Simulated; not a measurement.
Input

```
crystal:
  lattice:
    - [4.1484554214, 0.0, 0.0]
    - [-2.0742277107, 3.5926677814, 0.0]
    - [0.0, 0.0, 20.5700491]
  atoms:
    - { symbol: Zn, position: [0.3333333333, 0.6666666667, 0.997682] }
    - { symbol: Zn, position: [0.3333333333, 0.6666666667, 0.338704] }
    - { symbol: Zn, position: [0.6666666667, 0.3333333333, 0.497682] }
    - { symbol: Zn, position: [0.6666666667, 0.3333333333, 0.838704] }
    - { symbol: Cd, position: [0.3333333333, 0.6666666667, 0.670541] }
    - { symbol: Cd, position: [0.6666666667, 0.3333333333, 0.170541] }
    - { symbol: Se, position: [0.3333333333, 0.6666666667, 0.118155] }
    - { symbol: Se, position: [0.3333333333, 0.6666666667, 0.45966] }
    - { symbol: Se, position: [0.3333333333, 0.6666666667, 0.800258] }
    - { symbol: Se, position: [0.6666666667, 0.3333333333, 0.300258] }
    - { symbol: Se, position: [0.6666666667, 0.3333333333, 0.618155] }
    - { symbol: Se, position: [0.6666666667, 0.3333333333, 0.95966] }
basis:
  ecutwfc: 420
kpoints:
  mp_grid: { grid: [6, 6, 2] }
  band_path:
    path:
      - [[0.0, 0.0, 0.0], [0.5, 0.0, 0.0], [0.33333333, 0.33333333, 0.0], [0.0, 0.0, 0.0], [0.0, 0.0, 0.5], [0.5, 0.0, 0.5], [0.33333333, 0.33333333, 0.5], [0.0, 0.0, 0.5]]
      - [[0.5, 0.0, 0.5], [0.5, 0.0, 0.0]]
      - [[0.33333333, 0.33333333, 0.5], [0.33333333, 0.33333333, 0.0]]
    npoints: 10
hamiltonian:
  xc: pbesol
scf:
  occupations: { method: gaussian, width: 0.02 }
  n_extra_bands: 30
output:
  forces: true
  stress: true
  eigenvalues: true
  populations: true
  dos: { projected: true, de: 0.02, nscf_kmesh: { grid: [9, 9, 3] } }
  bader: false
  write_density: true
  write_potential: true
  elf: true
  volumetric_format: npy
```

Run with:

```sh
dft run input.yaml --threads 4 --pin off --max-ram 8192MiB --backend cpu --events-out ev --progress --plain --runs-dir out
```

Below, planes, directions and counts refer to the conventional cell (a = 4.15 Å, b = 4.15 Å, c = 20.57 Å, α = 90.00°, β = 90.00°, γ = 120.00°).

Space group P6₃mc; a structure generated by program, which may or may not match a known phase; computed pressure about −3 GPa in this cell.

Theory: DFT PBEsol, scalar-relativistic, plane waves, PAW.

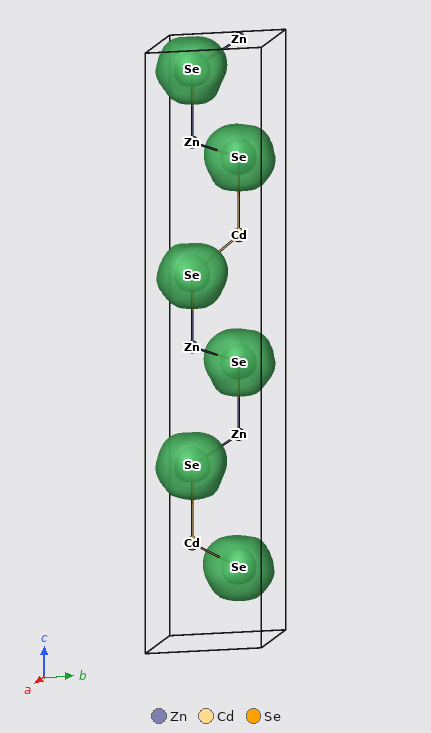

Zn₂CdSe₃. Isosurface of the electron localisation function at 0.7 (green), seen slightly off an axis. Only the valence region is drawn (cores and ρ < 0.01 e/Å³ removed). Sticks mark near contacts.

In a PAW calculation such maps are meaningful between the atoms, not at the nuclei.

Where are the electrons localised?

At this value the surface marks out six regions wrapped around Se (the valence shell of each), counted in one cell of 12 atoms. Any copies at cell faces, edges or corners count once.

Values along some short contacts:
Zn–Se (2.48 Å): the ELF is about 0.60 at the midpoint. Cd–Se (2.63 Å): the ELF is about 0.40 at the midpoint.

The PBEsol single point behind this (12 atoms in its input) took 68 s of wall time on 4 threads of Intel Xeon Platinum 8375C (Ice Lake), with a peak memory of 2.5 GiB. The host was shared with other jobs. The program was a development build.
